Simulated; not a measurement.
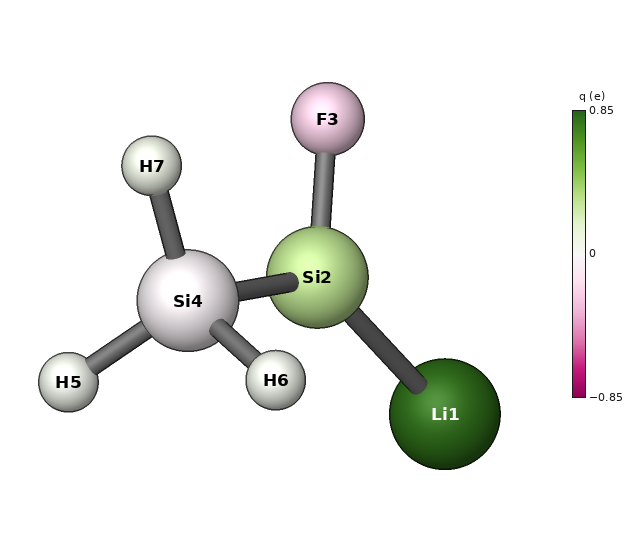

Atoms are coloured by their Mulliken charges. Charge +1, singlet. Computed geometry: PBE0-D4/def2-TZVP optimisation. No frequency run is at hand to confirm it as a minimum. Method: RKS PBE0-D4/def2-TZVP.

Give the Mulliken charges atom by atom.

| atom | value (e) |
| --- | --- |
| Li1 | 0.81 |
| Si2 | 0.31 |
| F3 | −0.22 |
| Si4 | −0.04 |
| H5 | 0.04 |
| H6 | 0.04 |
| H7 | 0.06 |

Mulliken values depend strongly on the basis set and can even reverse the polarity of a bond.

Timing: the PBE0-D4/def2-TZVP relaxation behind this (7 atoms in its input) took 38 s of wall time on 2 threads of Arm Neoverse V1. The host was shared, so the time is rough. The program was a development build.
